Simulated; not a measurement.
## The 2H-WOS monolayer between two gates

How does the 2H-WOS monolayer take up charge from its gate?

Calculated with an electronic-structure code; plane-wave DFT, r2SCAN-D4, built-in PAW.

**1. Starting point**

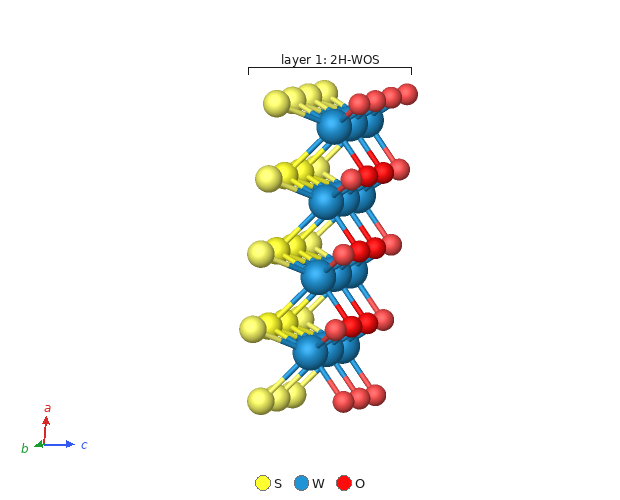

The starting structure, seen from the side, with the c axis across the page (sulfur yellow, tungsten blue, oxygen red). 3×2×1 cells are drawn. Some periodic images of atoms are drawn too.

The cell holds 3 atoms: 1 S, 1 W and 1 O. Cell: a = 3.053 Å, b = 3.053 Å, c = 37.022 Å, α = 90.0°, β = 90.0°, γ = 120.0°. Vacuum lies along c.

**2. Relaxing the slab**

The starting cell is a guess, so the in-plane lattice and the atoms are relaxed first, with the slab cut off from its images along the normal.

input.yaml

```yaml
crystal:
  lattice:
    - [3.052956, 0.0, 0.0]
    - [-1.526478, 2.6439374526, 0.0]
    - [0.0, 0.0, 37.022203859]
  atoms:
    - { symbol: S, position: [0.3333333333, 0.6666666667, 0.4591839012] }
    - { symbol: W, position: [0.0, 0.0, 0.5081319242] }
    - { symbol: O, position: [0.3333333333, 0.6666666667, 0.5408160988] }
  periodic: [true, true, false]
kpoints:
  mp_grid: { grid: [12, 12, 1] }
hamiltonian:
  xc: r2scan
  dispersion: d4
scf:
  occupations: { method: fermi_dirac, width: 0.05 }
  convergence: { dr2_threshold: 1.0e-09 }
relax:
  f_tol: 0.004
  max_steps: 90
  cell: {}
output:
  write_potential: true
  write_density: true
  volumetric_format: npy
```

Started as:

```sh
$ dft run input.yaml --threads 4 --pin off --max-ram 12288MiB --backend cpu --events-out ev --progress --plain --runs-dir out
```

Numbers of over 12 decimals in the logs are rounded to 6 here.

The program printed:

```text
Warning: relax.cell: scf.convergence.dr2_threshold = 1e-9 eV is looser than the 1.76909956185e-10 eV advised for a relaxation that steers and ends on the stress (1e-10 eV for each atom of the cell: 3, times the square of relax.cell.stress_2d_tol = 0.05 N/m over 13.0 Å (the atoms' height at the walk's start and 5 Å past either face), 3.840e-2 GPa, over a crystal's default 0.05). What an SCF threshold leaves in a stress goes as its square root, and in the free energy as the threshold itself, and one threshold admits the most on a small cell: [figures from the program's tests cut] Set scf.convergence.dr2_threshold to 1.76909956185e-10 eV or tighter. [rest of the remark cut]
Engine: dft, x86_64-unknown-linux-gnu
Pseudopotentials: kind: paw
Pseudopotential: S, paw, valence charge 6, recommended cutoff 500 eV (meta_gga), S.paw
Pseudopotential: W, paw, valence charge 14, recommended cutoff 500 eV (meta_gga), W.paw
Pseudopotential: O, paw, valence charge 6, recommended cutoff 500 eV (meta_gga), O.paw
Functional definition: r2SCAN
  parameter k0 = 0.174
  parameter k1 = 0.065
  parameter a1 = 4.9479
  exchange = r2scan_x(k0 = k0, k1 = k1, a1 = a1)
  correlation = r2scan_c
Crystal: 3 atoms, lattice volume = 298.837 Å³
Basis set: ecut = 500 eV, 7659 PW (Γ), exchange–correlation on 96×96×1152 points (64 copies of the dense FFT grid, shifted against one another)
Bands: 17, of which v1, the nominal top of the filled ones, is band 13 counted from 1 (12 counted from 0)
Symmetry: 6 space group operations
Space group: P3m1 (ITA 156), of the structure as read, at distance tolerance 6.7e-5 Å
k-points: 19 of 144 (time reversal used)
Non-local potential: S, projectors of the file, l = 0: 2, l = 1: 2, l = 2: 2
Non-local potential: W, projectors of the file, l = 0: 3, l = 1: 2, l = 2: 2, l = 3: 1
Non-local potential: O, projectors of the file, l = 0: 2, l = 1: 2, l = 2: 1
PAW form: soft (Blöchl's): semilocal exchange-correlation on the pseudo side does not see the compensation charge
PAW frozen core: S, regenerated for the run's functional (the file was generated under x = pbe(κ = 0.804, μ = 0.219515), c = pbe(β = 0.066725))
PAW frozen core: W, regenerated for the run's functional (the file was generated under x = pbe(κ = 0.804, μ = 0.219515), c = pbe(β = 0.066725))
PAW frozen core: O, regenerated for the run's functional (the file was generated under x = pbe(κ = 0.804, μ = 0.219515), c = pbe(β = 0.066725))
PAW one-centre angular grid: S, 302 points (default); XC on 160 Gauss nodes
PAW one-centre angular grid: W, 590 points (default); XC on 160 Gauss nodes
PAW one-centre angular grid: O, 302 points (default); XC on 160 Gauss nodes
Initial density: superposition of atomic densities (neutral atoms: chi_scale 0, normalization atom), corrected by the library's trained network
Initial wavefunctions: pseudopotential atomic-orbital guess
Functional: x = r2scan, c = r2scan; τ floored in thin density (d = 2e-4 eV/Å³)
SCF iter   1: F=—  HF=-11872.776970 eV  |F-HF|=—  |Δ(HF+E_count)|=         —  Δρ=3.88e-3  dr2=3.19e-2  dr2_τ=9.82e-2  ethr=1.77e-3  ⟨swp⟩=15.2  Hψ=3240  notcnv=0
preconditioner: auto → Resta (q_TF=auto, 1.816 Å⁻¹)  ε∞=1.9  [insulator: Δε(μ)=1.614 eV  Ē_g=9.802 eV  σ=0.050 eV  W_gap=1.00  n_scr=20 (ndim 8)  ℏωp=9.1 eV  f_vac=0.822  D(μ)=0.00/eV (n_scr^D=0)  ε∞_Penn≈1.9  vacuum switching on, ρ_ref=7.0e-3 e/Å³]
SCF iter   2: F=—  HF=-11872.851984 eV  |F-HF|=—  |Δ(HF+E_count)|=   7.50e-2  Δρ=2.72e-3  dr2=4.14e-2  dr2_τ=1.79e-3  ethr=1.23e-4  ⟨swp⟩=3.6  Hψ=1021  notcnv=0
SCF iter   3: F=—  HF=-11872.857977 eV  |F-HF|=—  |Δ(HF+E_count)|=   5.99e-3  Δρ=2.16e-3  dr2=6.71e-2  dr2_τ=1.56e-3  ethr=1.23e-4  ⟨swp⟩=3.8  Hψ=671  notcnv=0
SCF iter   4: F=—  HF=-11872.853914 eV  |F-HF|=—  |Δ(HF+E_count)|=   4.06e-3  Δρ=1.09e-3  dr2=1.65e-3  dr2_τ=1.49e-4  ethr=1.23e-4  ⟨swp⟩=2.5  Hψ=600  notcnv=0
SCF iter   5: F=—  HF=-11872.856046 eV  |F-HF|=—  |Δ(HF+E_count)|=   2.13e-3  Δρ=3.71e-4  dr2=3.15e-4  dr2_τ=5.38e-5  ethr=6.33e-6  ⟨swp⟩=3.4  Hψ=766  notcnv=0
SCF iter   6: F=—  HF=-11872.856099 eV  |F-HF|=—  |Δ(HF+E_count)|=   5.37e-5  Δρ=9.38e-5  dr2=2.19e-5  dr2_τ=1.75e-6  ethr=1.21e-6  ⟨swp⟩=3.0  Hψ=628  notcnv=0
SCF iter   7: F=—  HF=-11872.856133 eV  |F-HF|=—  |Δ(HF+E_count)|=   3.37e-5  Δρ=3.86e-5  dr2=8.40e-6  dr2_τ=5.55e-7  ethr=8.43e-8  ⟨swp⟩=3.7  Hψ=787  notcnv=0
SCF iter   8: F=—  HF=-11872.856141 eV  |F-HF|=—  |Δ(HF+E_count)|=   8.16e-6  Δρ=1.27e-5  dr2=7.18e-7  dr2_τ=1.93e-8  ethr=3.23e-8  ⟨swp⟩=2.5  Hψ=465  notcnv=0
SCF iter   9: F=—  HF=-11872.856156 eV  |F-HF|=—  |Δ(HF+E_count)|=   1.42e-5  Δρ=4.70e-6  dr2=1.01e-7  dr2_τ=2.88e-9  ethr=2.76e-9  ⟨swp⟩=3.1  Hψ=589  notcnv=0
SCF iter  10: F=—  HF=-11872.856156 eV  |F-HF|=—  |Δ(HF+E_count)|=   3.40e-8  Δρ=1.60e-6  dr2=5.66e-9  dr2_τ=5.80e-10  ethr=3.89e-10  ⟨swp⟩=3.5  Hψ=710  notcnv=0
SCF iter  11: F=-11872.856156 eV  HF=-11872.856156 eV  |F-HF|=2.36e-11  |Δ(HF+E_count)|=  1.42e-10  Δρ=5.74e-7  dr2=7.24e-10  dr2_τ=5.61e-11  ethr=3.85e-12  ⟨swp⟩=11.7  Hψ=3164  notcnv=0
SCF 1 converged in 11 iterations: F = -11872.856156 eV  dr2 = 7.24e-10
  greatest PAW one-centre occupation: 0.999 electrons in one spin orbital (limit 2), on the W atom at site 1 (counted from 0), in its partial waves of l = 0
relax step   1: F+E_penalty+E_count = -11872.85615563 eV  Δ(F+E_penalty+E_count) = +0.000e0 eV  max|allowed force component| = 3.541e0 eV/Å  Δτ_max = 0.0000 Å  P = -9.894 N/m  Ω = 298.837 Å³  fix = [c, alpha, beta]  reactions: c +0.000 N/m  (11 SCF iters, accepted)
Crystal: 3 atoms, lattice volume = 294.655 Å³
Basis set: ecut = 500 eV, 7611 PW (Γ), exchange–correlation on 96×96×1152 points (64 copies of the dense FFT grid, shifted against one another)
Initial density: handed on by an earlier stage of this run
Initial wavefunctions: those handed on with the density
iter 1 solved again at ethr=7.85e-4 eV; its pass at ethr=3.10e-3 eV (dr2=2.04e-1 eV) is discarded
SCF iter   1: F=—  HF=-11872.933432 eV  |F-HF|=—  |Δ(HF+E_count)|=         —  Δρ=8.91e-3  dr2=2.23e-1  dr2_τ=1.38e0  ethr=7.85e-4  ⟨swp⟩=1.9  Hψ=3535  notcnv=0
eigensolver tolerance schedule calibrated: the retry pair's looser diagonalisation under-reported the residual by θ = 0.09 (0.14/decade); ethr = c·dr2/N_el runs at the constant in force after the calibration composes with the one it found (an armed cap, an earlier calibration), c = 4.8e-2
[...]
preconditioner: auto → Resta (q_TF=auto, 1.832 Å⁻¹)  ε∞=1.8  [insulator: Δε(μ)=1.842 eV  Ē_g=10.744 eV  σ=0.050 eV  W_gap=1.00  n_scr=20 (ndim 8)  ℏωp=9.3 eV  f_vac=0.827  D(μ)=0.00/eV (n_scr^D=0)  ε∞_Penn≈1.8  vacuum switching on, ρ_ref=8.4e-3 e/Å³]
SCF iter   2: F=—  HF=-11873.394771 eV  |F-HF|=—  |Δ(HF+E_count)|=   1.11e-3  Δρ=1.83e-3  dr2=2.57e-2  dr2_τ=6.36e-4  ethr=6.29e-5  ⟨swp⟩=3.5  Hψ=849  notcnv=0
SCF iter   3: F=—  HF=-11873.393572 eV  |F-HF|=—  |Δ(HF+E_count)|=   1.20e-3  Δρ=1.17e-3  dr2=1.12e-2  dr2_τ=3.58e-4  ethr=6.29e-5  ⟨swp⟩=3.3  Hψ=643  notcnv=0
SCF iter   4: F=—  HF=-11873.393103 eV  |F-HF|=—  |Δ(HF+E_count)|=   4.69e-4  Δρ=5.54e-4  dr2=2.03e-3  dr2_τ=6.26e-5  ethr=4.30e-5  ⟨swp⟩=1.4  Hψ=473  notcnv=0
SCF iter   5: F=—  HF=-11873.393040 eV  |F-HF|=—  |Δ(HF+E_count)|=   6.28e-5  Δρ=2.05e-4  dr2=1.07e-4  dr2_τ=6.36e-6  ethr=7.82e-6  ⟨swp⟩=3.3  Hψ=550  notcnv=0
SCF iter   6: F=—  HF=-11873.393061 eV  |F-HF|=—  |Δ(HF+E_count)|=   2.05e-5  Δρ=6.30e-5  dr2=8.37e-6  dr2_τ=1.51e-6  ethr=4.13e-7  ⟨swp⟩=3.7  Hψ=807  notcnv=0
SCF iter   7: F=—  HF=-11873.393069 eV  |F-HF|=—  |Δ(HF+E_count)|=   8.12e-6  Δρ=1.75e-5  dr2=5.58e-7  dr2_τ=4.11e-8  ethr=3.22e-8  ⟨swp⟩=3.2  Hψ=633  notcnv=0
SCF iter   8: F=—  HF=-11873.393085 eV  |F-HF|=—  |Δ(HF+E_count)|=   1.63e-5  Δρ=5.21e-6  dr2=9.88e-8  dr2_τ=1.07e-8  ethr=2.15e-9  ⟨swp⟩=3.6  Hψ=750  notcnv=0
SCF iter   9: F=—  HF=-11873.393085 eV  |F-HF|=—  |Δ(HF+E_count)|=   5.05e-8  Δρ=9.11e-7  dr2=3.21e-9  dr2_τ=1.29e-10  ethr=3.80e-10  ⟨swp⟩=2.9  Hψ=638  notcnv=0
SCF iter  10: F=-11873.393085 eV  HF=-11873.393085 eV  |F-HF|=2.51e-10  |Δ(HF+E_count)|=   7.51e-9  Δρ=2.13e-7  dr2=2.37e-10  dr2_τ=3.68e-11  ethr=3.85e-12  ⟨swp⟩=15.9  Hψ=3245  notcnv=0
SCF 3 converged in 10 iterations: F = -11873.393085 eV  dr2 = 2.37e-10
relax step   3: F+E_penalty+E_count = -11873.39308537 eV  Δ(F+E_penalty+E_count) = -5.932e-2 eV  max|allowed force component| = 2.784e-1 eV/Å  Δτ_max = 0.0630 Å  P = +0.341 N/m  Ω = 284.086 Å³  energy of the carried Pulay correction = +9.785e-4 eV  fix = [c, alpha, beta]  reactions: c +0.000 N/m  (10 SCF iters, accepted)
[...]
relax step   4: F+E_penalty+E_count = -11873.39741963 eV  Δ(F+E_penalty+E_count) = -4.334e-3 eV  max|allowed force component| = 7.428e-2 eV/Å  Δτ_max = 0.0153 Å  P = -0.089 N/m  Ω = 286.158 Å³  energy of the carried Pulay correction = +8.381e-4 eV  fix = [c, alpha, beta]  reactions: c -0.000 N/m  (9 SCF iters, accepted)
[...]
relax step   5: F+E_penalty+E_count = -11873.39751552 eV  Δ(F+E_penalty+E_count) = -9.589e-5 eV  max|allowed force component| = 5.804e-3 eV/Å  Δτ_max = 0.0013 Å  P = +0.027 N/m  Ω = 285.926 Å³  energy of the carried Pulay correction = +8.538e-4 eV  fix = [c, alpha, beta]  reactions: c +0.000 N/m  (9 SCF iters, accepted)
[...]
relax step   6: F+E_penalty+E_count = -11873.39751396 eV  Δ(F+E_penalty+E_count) = +1.553e-6 eV  max|allowed force component| = 5.212e-4 eV/Å  Δτ_max = 0.0001 Å  P = -0.002 N/m  Ω = 285.971 Å³  energy of the carried Pulay correction = +8.507e-4 eV  fix = [c, alpha, beta]  reactions: c -0.000 N/m  (6 SCF iters, accepted)
Initial wavefunctions: pseudopotential atomic-orbital guess (no wavefunctions were taken with the density)
iter 1 solved again at ethr=2.28e-7 eV; its pass at ethr=3.10e-3 eV (dr2=5.94e-5 eV) is discarded
SCF iter   1: F=—  HF=-11873.396650 eV  |F-HF|=—  |Δ(HF+E_count)|=         —  Δρ=5.14e-5  dr2=7.62e-7  dr2_τ=6.96e-6  ethr=2.28e-7  ⟨swp⟩=7.1  Hψ=5276  notcnv=0
SCF iter   2: F=—  HF=-11873.396641 eV  |F-HF|=—  |Δ(HF+E_count)|=   9.21e-6  Δρ=2.59e-5  dr2=1.95e-7  dr2_τ=2.69e-7  ethr=2.93e-9  ⟨swp⟩=3.9  Hψ=801  notcnv=0
SCF iter   3: F=—  HF=-11873.396642 eV  |F-HF|=—  |Δ(HF+E_count)|=   3.96e-7  Δρ=4.12e-6  dr2=6.41e-8  dr2_τ=6.03e-9  ethr=7.50e-10  ⟨swp⟩=3.7  Hψ=734  notcnv=0
SCF iter   4: F=-11873.396642 eV  HF=-11873.396642 eV  |F-HF|=1.23e-9  |Δ(HF+E_count)|=   1.04e-8  Δρ=8.95e-7  dr2=5.19e-10  dr2_τ=3.27e-10  ethr=3.85e-12  ⟨swp⟩=18.9  Hψ=4081  notcnv=0
SCF 7 converged in 4 iterations: F = -11873.396642 eV  dr2 = 5.19e-10
relax step   7: F+E_penalty+E_count = -11873.39664156 eV  Δ(F+E_penalty+E_count) = +8.724e-4 eV  max|allowed force component| = 4.188e-4 eV/Å  Δτ_max = 0.0000 Å  P = +0.000 N/m  Ω = 285.971 Å³  fix = [c, alpha, beta]  reactions: c +0.000 N/m  stress off target by 8.34e-5 N/m on what of the cell is left free  SCF on the basis re-selected at this cell (its energy is not comparable with the rows above)  (4 SCF iters)
basis re-selected at this cell: Δ(F+E_penalty+E_count) = +8.724e-4 eV, ΔP = +0.002 N/m vs the last step (what re-selecting the basis moved, of the pressure what is left beyond the Pulay correction that the steps carried, after the strain that the cell walked since its last selection, with what the two solves' SCF thresholds leave and, on support functions, any second-order correction that the steps lacked; it is no m [...]
WARN: The output density's exchange-correlation potential varies sharply where the density is thin. Do not read a vacuum level from v_tot or v_xc, or from such a field of the output density. On a cell that repeats whose density bears no net charge and no dipole along the vacuum's axis use v_es (v_loc + v_h of the components); under efield.dipole_correction with no amplitude use v_es + v_field, which holds any externa [...]
SCF converged after 4 iterations
Free energy (F): -11873.396642 eV
Harris-Foulkes:  -11873.396642 eV  (|F-HF|=1.23e-9)
Internal energy: -11873.396642 eV  (E = F + TS)
E sigma→0 (E₀):  -11873.396642 eV
Fermi energy:    -4.962233 eV
--- Per-component energies (eV) ---
  E_band       = -679.844371
  E_kinetic    = 735.813230
  E_local      = -64790.386600  (includes V_loc(G=0)·N_el)
  E_nonlocal   = 76.118228
  E_hartree    = 31954.677336
  E_xc         = -414.729390
  E_vxc        = -461.014487  (∫ρ·V_xc dr)
  E_paw        = -9362.081581  (= ΣΔE_a)
  E_vpaw       = -174.585815  (= ΣTr[D̂ρ^β])
  E_aug_tail   = 0.000981  (compensation charges beyond the density's cutoff)
  E_vtau       = 24.855188  (kinetic-family band-sum trace: ∫τ·v_τ [+ j·A + Jᵃ·Aᵃ] dr)
  E_ewald      = 29928.167255
  E_disp       = -0.246444  (pairwise vdW)
  E_core_change = -0.729656  (= ΣΔE_core)
  E_smearing   = -0.000000  (= −TS)
  E_closure    = 0.000000  (closes the sum)
  Σ components = -11873.396642   (vs F -11873.396642, Δ=0.00e0)
--- Forces (eV/Å), atoms counted from 1 ---
  atom   1  S      0.00000000     0.00000000     0.00020545
  atom   2  W      0.00000000     0.00000000     0.00020733
  atom   3  O      0.00000000    -0.00000000    -0.00042179
  max |Σ_I F_I| component: 9.01e-6 eV/Å
--- 2D stress c σ (N/m, compression-positive) ---
        0.000083       0.000000      -0.000000
        0.000000       0.000083      -0.000000
       -0.000000      -0.000000       0.000000
  P = ½ c Tr σ = 0.0001 N/m
--- Band table (eV; the first three rows and the last of 19) ---
  k-point 0: bands = [... 9 lower, -9.5135, -8.1682, -8.1682, -5.8000, -3.1948, -3.1948, -2.6488, -2.6488]
  k-point 1: bands = [... 9 lower, -9.5137, -8.4190, -8.2823, -5.9350, -3.3098, -3.2039, -2.8165, -2.4826]
  k-point 2: bands = [... 9 lower, -9.8675, -8.7526, -8.4956, -6.4067, -3.5121, -3.2630, -2.8605, -2.0172]
  k-point 18: bands = [... 9 lower, -11.1126, -10.2479, -9.2157, -6.8074, -4.1043, -2.3834, -1.4455, -0.5898]
  the weakly bound empty levels are not read free of the cell's end (no_gap_told)
--- Relaxed structure (6 steps of the walk, 6 accepted, 1 SCFs on fresh bases) ---
  F+E_penalty+E_count = -11873.39664156 eV   max|allowed force component| = 4.188e-4 eV/Å   (the final SCF, on the basis selected at the relaxed cell)
  cell:  # Å, volume = 285.9705 Å³
    - [2.986512, 0, 0]
    - [-1.493256, 2.586395, 0]
    - [0, 0, 37.022203859]
  atoms:
    - { symbol: S, position: [0.333333, 0.666667, 0.463063] }
    - { symbol: W, position: [0, -3.700743415524894e-17, 0.506936] }
    - { symbol: O, position: [0.333333, 0.666667, 0.538133] }
```

Run time: 27 s. Hardware: 4 threads of Intel Xeon 6975P-C (Granite Rapids), shared host; peak memory 1.2 GiB.

Relaxation path:

| step | energy less that of the first step (eV) | largest force component (eV/Å) | volume (Å³) |
| --- | --- | --- | --- |
| 1 | 0.0000 | 3.5405 | 298.84 |
| 2 | -0.4776 | 1.3076 | 294.66 |
| 3 | -0.5369 | 0.2784 | 284.09 |
| 4 | -0.5413 | 0.0743 | 286.16 |
| 5 | -0.5414 | 0.0058 | 285.93 |
| 6 | -0.5414 | 0.0005 | 285.97 |
| 7* | -0.5405 | 0.0004 | 285.97 |

Relaxation steps marked * repeat the geometry before them on a plane-wave basis chosen anew for their cell, so energy and pressure can jump there.

The run keeps the 6 symmetry operations that it works with, so distortions that break them were not tested.

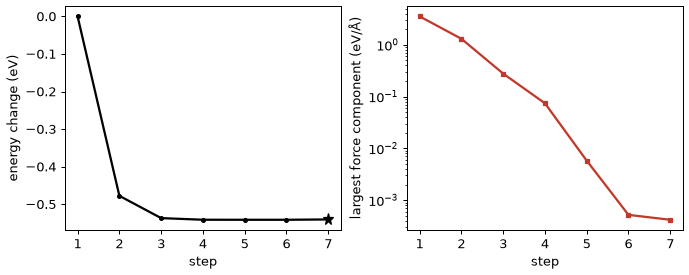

Energy and largest force along the relaxation. Stars mark steps on a basis chosen anew.

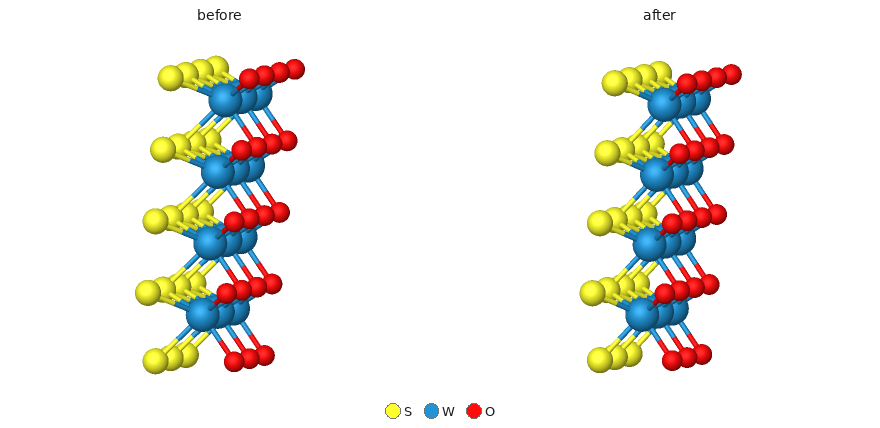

The structure before and after the relaxation, drawn at the same scale.

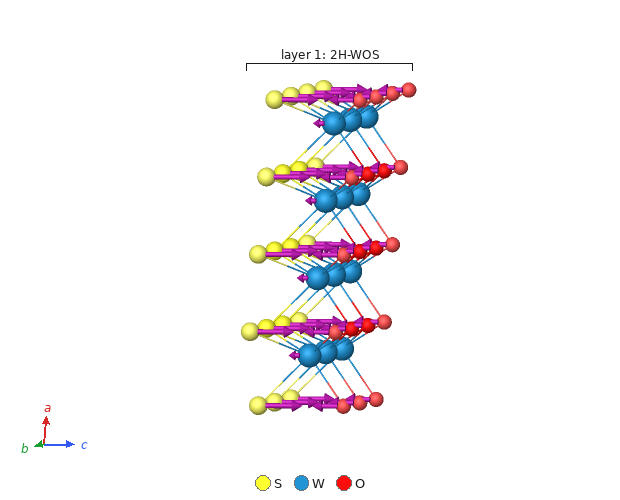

Displacements in the relaxation, exaggerated, measured against the changing cell; the longest in the cell stands for 0.14 Å. 3×2×1 cells are drawn. Some periodic images of atoms are drawn too.

| cell as run | before | after | change |
| --- | --- | --- | --- |
| a (Å) | 3.053 | 2.987 | -2.2 % |
| b (Å) | 3.053 | 2.987 | -2.2 % |

The atoms that moved most (Å, along periodic axes as changes of fractional coordinates times the final cell, across vacuum about the mean position):

| atom | dx | dy | dz | length |
| --- | --- | --- | --- | --- |
| S1 | 0.000 | 0.000 | 0.144 | 0.144 |
| O3 | 0.000 | 0.000 | -0.099 | 0.099 |
| W2 | 0.000 | 0.000 | -0.044 | 0.044 |

Final coordinates:

```xyz
3
Lattice="2.9865 0.0000 0.0000 -1.4933 2.5864 0.0000 0.0000 0.0000 37.0222" Properties=species:S:1:pos:R:3
S     0.0000    1.7243   17.1436
W     0.0000    0.0000   18.7679
O     0.0000    1.7243   19.9229
```

The lattice constant a goes from 3.053 to 2.987 Å.

[end of part 1 of 3]

[Logs are printed without paths, hosts, clocks, repeated set-up lines and the standing remarks that a program may print on its own settings, such as how far it seeks lower states.]

[Hosts, paths, dates, database ids (printed as entryN), source tags and the programs' standing remarks are cut or masked in the printed files.]

[Maps of the electrostatic potential energy from the program leave out the sawtooth potential of an applied field or a dipole correction, so their vacuum need not be flat; planar profiles and work functions include it.]
